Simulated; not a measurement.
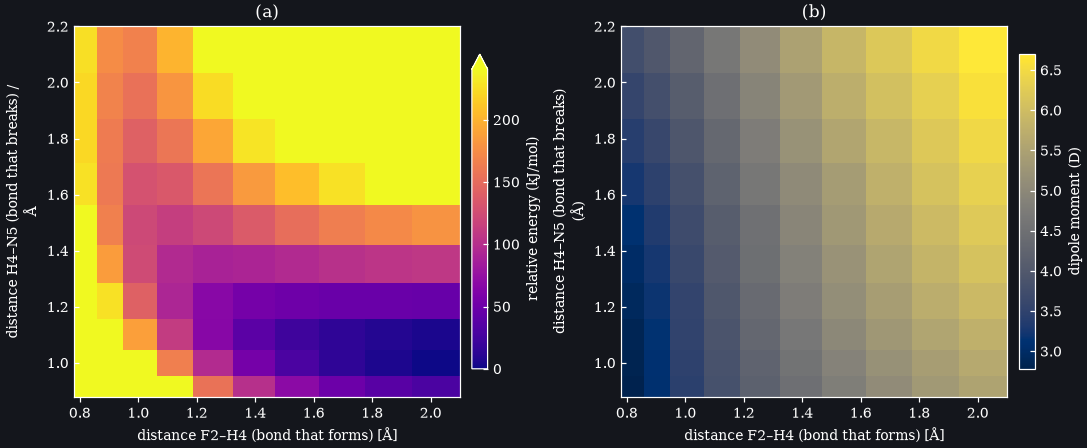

The reacting system ClFH₃MgN. 
- The first coordinate is: distance F2–H4 (bond that forms); the second: distance H4–N5 (bond that breaks).
- Relaxed at each point: all other coordinates.
- The scan uses a 10 × 10 grid.
- Points are written as (first, second).
- Energies: kJ/mol, counted from the lowest grid point.
- The reference is spin-restricted, so regions where a bond is pulled apart into radicals lie too high.
- All numbers below come from an electronic-structure code, RKS CAM-B3LYP-D4/def2-SVP.

Panel (a) is the energy and panel (b) the computed dipole moment on the same grid.

Drawn: one coloured cell a grid point, one colour for all values above the top of the scale.

### How does the dipole moment vary over the map, and what is it at the lowest grid point?

Leaving out the highest fifth of the energies, it runs from 3.00 D at (0.819 Å, 1.353 Å) to 6.34 D at (2.019 Å, 1.641 Å). At the lowest grid point, (2.019 Å, 0.995 Å), it is 5.64 D. That point lies on the edge of the scan.

| second ↓, first → | 0.819 | 0.896 | 1.002 | 1.123 | 1.254 | 1.395 | 1.542 | 1.695 | 1.855 | 2.019 |
| --- | --- | --- | --- | --- | --- | --- | --- | --- | --- | --- |
| 2.118 | 3.76 | 3.97 | 4.27 | 4.65 | 5.07 | 5.50 | 5.88 | 6.19 | 6.47 | 6.70 |
| 1.954 | 3.57 | 3.78 | 4.09 | 4.48 | 4.91 | 5.34 | 5.72 | 6.05 | 6.32 | 6.58 |
| 1.794 | 3.40 | 3.60 | 3.93 | 4.33 | 4.77 | 5.18 | 5.57 | 5.90 | 6.21 | 6.47 |
| 1.641 | 3.24 | 3.46 | 3.80 | 4.21 | 4.64 | 5.04 | 5.40 | 5.78 | 6.09 | 6.34 |
| 1.494 | 3.11 | 3.34 | 3.69 | 4.09 | 4.50 | 4.94 | 5.32 | 5.66 | 5.96 | 6.21 |
| 1.353 | 3.00 | 3.24 | 3.61 | 4.02 | 4.47 | 4.86 | 5.21 | 5.55 | 5.84 | 6.09 |
| 1.222 | 2.93 | 3.19 | 3.55 | 3.95 | 4.38 | 4.76 | 5.11 | 5.43 | 5.71 | 5.94 |
| 1.101 | 2.85 | 3.13 | 3.50 | 3.89 | 4.30 | 4.66 | 5.00 | 5.30 | 5.55 | 5.78 |
| 0.995 | 2.81 | 3.10 | 3.47 | 3.85 | 4.22 | 4.57 | 4.88 | 5.17 | 5.42 | 5.64 |
| 0.918 | 2.78 | 3.08 | 3.45 | 3.82 | 4.16 | 4.49 | 4.80 | 5.08 | 5.33 | 5.53 |

The run behind this (7 atoms in its input) took 22 min of wall time on one thread of Arm Neoverse V1. Launch command: `dft run input.yaml --threads 1 --pin off --max-ram 2560MiB --backend cpu --events-out ev --progress --plain --runs-dir out`. The host was shared with other jobs. The program was a development build.
